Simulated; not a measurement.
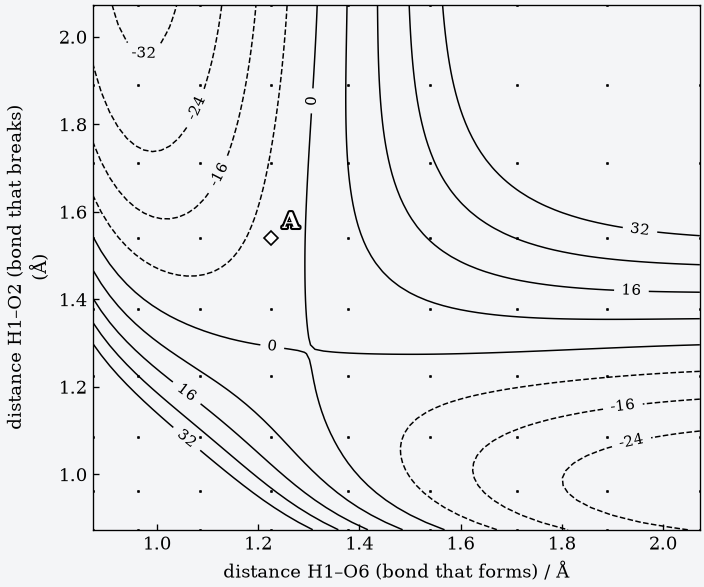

The reacting system C2H4O3 (one molecule; an intramolecular 1,3-shift). The first coordinate is: distance H1–O6 (bond that forms); the second: distance H1–O2 (bond that breaks). Relaxed at each point: all other coordinates. The grid has 9 × 9 points. Points are written as (first, second). Energies are in kcal/mol, from a guessed transition structure relaxed with its forming and breaking bonds held. The reference is spin-restricted, so regions where a bond is pulled apart into radicals lie too high. Method: RKS PBE0-D4/def2-SVP.

The picture shows contour lines labelled in kcal/mol (none above 32), dots at the grid points, the point A. Between grid points the surface is interpolated.

Is A at rest? If not, where is it pushed?

A, at (1.225 Å, 1.540 Å), is not a stationary point. The computed force is 69 kcal/mol for each Å towards smaller values of the first coordinate and 17 kcal/mol for each Å towards larger values of the second coordinate.

Run time: the run behind this (9 atoms in its input) took 19 min of wall time on one thread of Arm Neoverse V2. Launch command: `dft run input.yaml --threads 1 --pin off --max-ram 2560MiB --backend cpu --events-out ev --progress --plain --runs-dir out`. The host was shared with other jobs. The program was a development build.
